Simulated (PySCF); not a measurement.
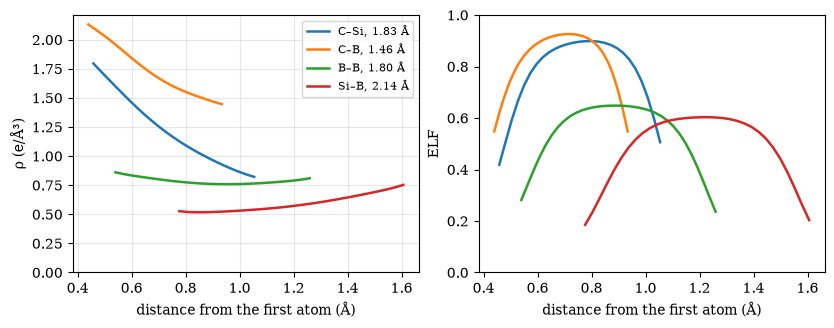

CH7B2Si (charge +1). Total electron density and electron localisation function along straight lines between neighbouring atoms. The curves leave out the atomic cores.

Geometry: PBE0-D3(BJ)/pcseg-1.

All numbers below come from PySCF, Gaussian-basis quantum chemistry of an isolated molecule with PySCF, energy and nuclear gradient, functional PBE0.

The calculation's input:

```
from pyscf import gto, dft

mol = gto.M(
    atom=[
    ('C', (-1.157989, 0.031612, -0.044638)),
    ('B', (0.140108, 0.576682, -0.449166)),
    ('B', (-0.980381, -0.122205, -1.670889)),
    ('Si', (-2.617799, 0.895510, -0.739111)),
    ('H', (1.261331, 0.820315, -0.153409)),
    ('H', (-1.280227, -0.740581, 0.717050)),
    ('H', (-0.837482, -1.069246, -2.377469)),
    ('H', (0.057368, 0.707362, -1.822528)),
    ('H', (-2.636039, 2.368530, -0.825526)),
    ('H', (-3.874240, 0.125758, -0.796228)),
    ('H', (-1.874582, 0.650443, -2.255602)),
],
    charge=1,
    spin=0,
    max_memory=3720,
    basis='def2-tzvpd',
    verbose=3,
)

mf = dft.RKS(mol, xc='pbe0')
mf = mf.density_fit(auxbasis='def2-universal-jkfit')
mf.grids.level = 3
mf.conv_tol = 1e-09
mf.max_cycle = 100
mf.kernel()
if not mf.converged:
    mf = mf.newton().run(mf.mo_coeff, mf.mo_occ)

e_tot = mf.e_tot
print('E(%s) = %.9f' % ('PBE0', e_tot))
grad = mf.nuc_grad_method().kernel()
dip = mf.dip_moment()
pop, q = mf.mulliken_pop()
```

Command:

```sh
OMP_NUM_THREADS=2 python job.py
```

What can be read from the curves?

C–Si (1.83 Å): the density is about 0.95 e/Å³ at the midpoint; the ELF peaks at about 0.90 between the atoms (localised, covalent bonding).
C–B (1.46 Å): the density is about 1.6 e/Å³ at the midpoint; the ELF peaks at about 0.95 between the atoms (a covalent bond).
B–B (1.80 Å): ρ at the midpoint is about 0.76 e/Å³; the ELF peaks at about 0.65 between the atoms.
Si–B (2.14 Å): ρ at the midpoint is about 0.54 e/Å³; the ELF peaks at about 0.60 between the atoms.

The PySCF run behind this (11 atoms in its input) took 35 s of wall time on 2 threads of Intel Xeon Platinum 8259CL (Skylake/Cascade Lake). The host was shared, so the time is rough.
